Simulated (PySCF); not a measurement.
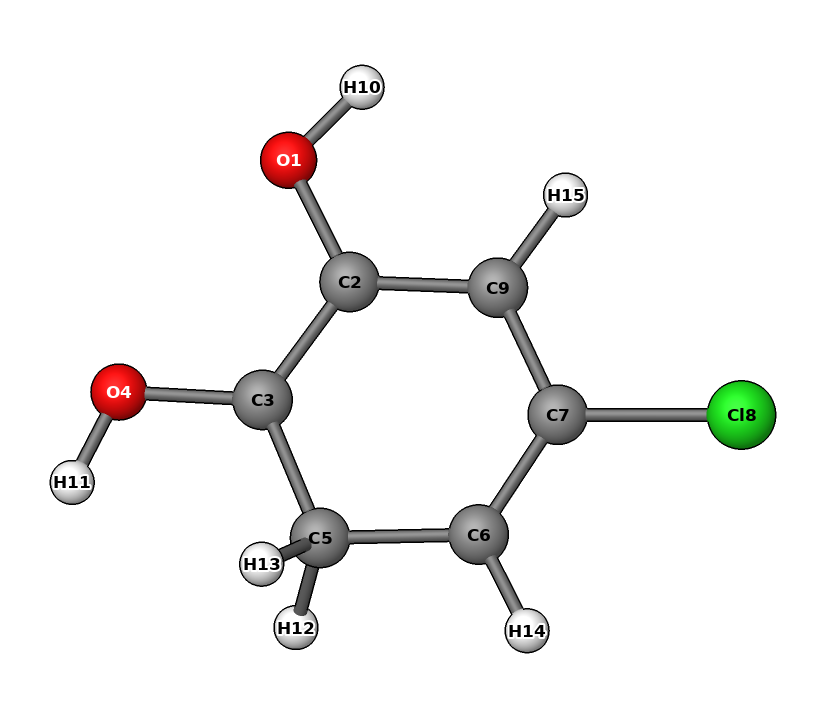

The questions are on Mulliken spin populations. The species is neutral and a spin doublet. The computed structure is the end point of a GFN2-xTB optimisation. No frequency run is at hand to confirm it as a minimum. Level of theory: UKS B3LYP, pcH-1 on C Cl H O, non-relativistic (PySCF 2.14.0).

Give the Mulliken spin populations atom by atom.

```csv
atom,value (e)
O1,−0.01
C2,−0.14
C3,0.41
O4,0.07
C5,−0.08
C6,0.36
C7,−0.17
Cl8,−0.01
C9,0.49
H10,0.00
H11,0.00
H12,0.06
H13,0.06
H14,−0.02
H15,−0.02
```

Mulliken values depend strongly on the basis set.

Timing: the PySCF run behind this (15 atoms in its input) took 2.2 min of wall time on one thread of Arm Neoverse V1, with a peak memory of 0.97 GiB. The host was shared with other jobs.
